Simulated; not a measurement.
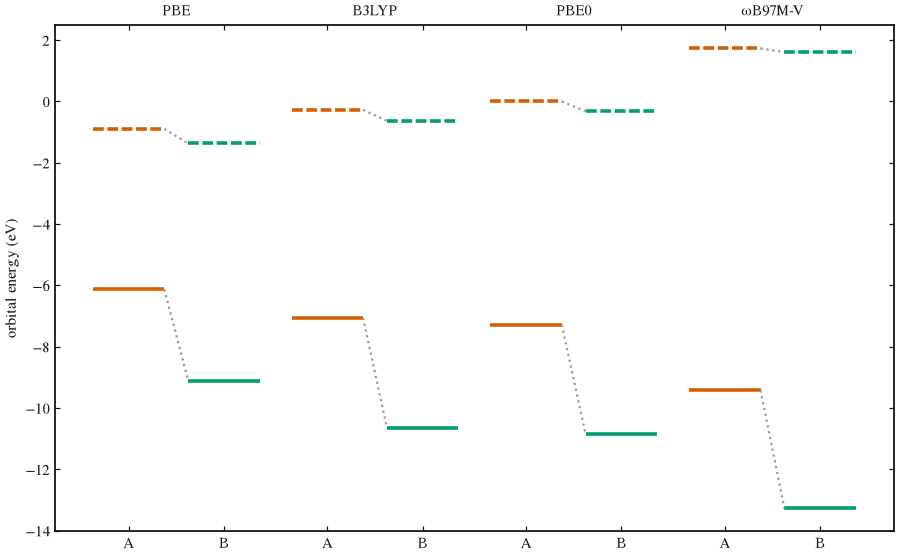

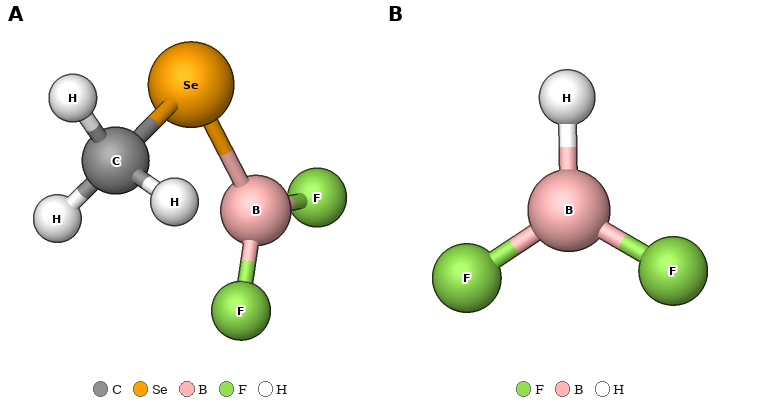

One change: A, CH₃BF₂Se (SMILES C[Se]B(F)F), becomes B, BHF₂ (SMILES FBF). CH₃Se (bound through Se) on B is replaced by H. HOMO (solid) and LUMO (dashed) computed in def2-TZVPP at PBE0-D4/def2-TZVP geometries, both minima by their frequencies, gas phase. Empty levels above zero depend strongly on the basis.

> What does the change do to HOMO and LUMO?

PBE: the HOMO falls by 2.98 eV, the LUMO falls by 0.47 eV, and the separation goes from 5.23 to 7.74 eV. B3LYP: the HOMO falls by 3.59 eV, the LUMO falls by 0.36 eV, and the separation goes from 6.78 to 10.01 eV. PBE0: the HOMO falls by 3.57 eV, the LUMO falls by 0.32 eV, and the separation goes from 7.29 to 10.54 eV. ωB97M-V: the HOMO falls by 3.85 eV, the LUMO falls by 0.12 eV, and the separation goes from 11.16 to 14.88 eV.

> Do the functionals agree on the effect?

They agree on the direction for both levels; the HOMO shift lies between −3.85 and −2.98 eV and the LUMO shift between −0.47 and −0.12 eV, while the separations themselves differ by up to 7.1 eV between functionals.

Note: one conformer of each flexible molecule.
